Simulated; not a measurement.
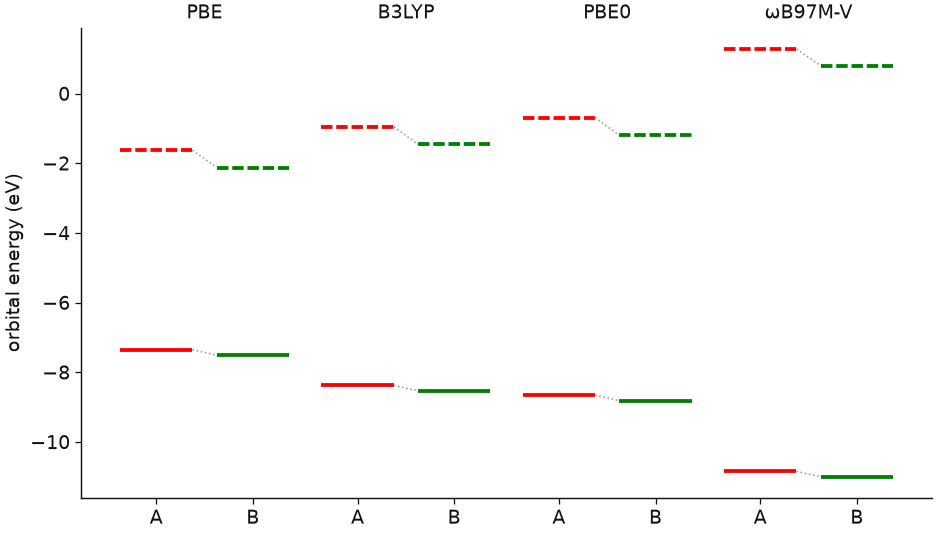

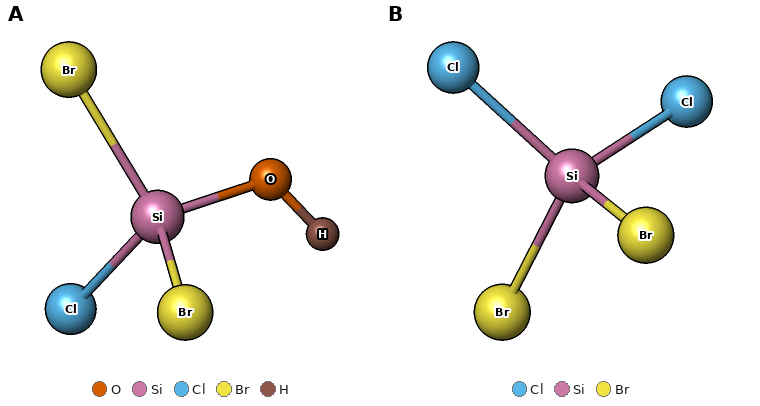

One change: A, SiHOBr₂Cl (SMILES O[Si](Cl)(Br)Br), becomes B, SiBr₂Cl₂ (SMILES Cl[Si](Cl)(Br)Br). OH on Si is replaced by Cl. HOMO (solid) and LUMO (dashed) computed in def2-TZVPP at PBE0-D4/def2-TZVP geometries, both minima by their frequencies, gas phase. Empty levels above zero depend strongly on the basis.

Q: What does the change do to HOMO and LUMO?

A: PBE: the HOMO falls by 0.16 eV, the LUMO falls by 0.50 eV, and the separation goes from 5.73 to 5.39 eV. B3LYP: the HOMO falls by 0.15 eV, the LUMO falls by 0.50 eV, and the separation goes from 7.42 to 7.08 eV. PBE0: the HOMO falls by 0.16 eV, the LUMO falls by 0.51 eV, and the separation goes from 7.97 to 7.62 eV. ωB97M-V: the HOMO falls by 0.15 eV, the LUMO falls by 0.47 eV, and the separation goes from 12.12 to 11.80 eV.

Q: Do the functionals agree on the effect?

A: They agree on the direction for both levels; the HOMO shift lies between −0.16 and −0.15 eV and the LUMO shift between −0.51 and −0.47 eV, while the separations themselves differ by up to 6.4 eV between functionals.
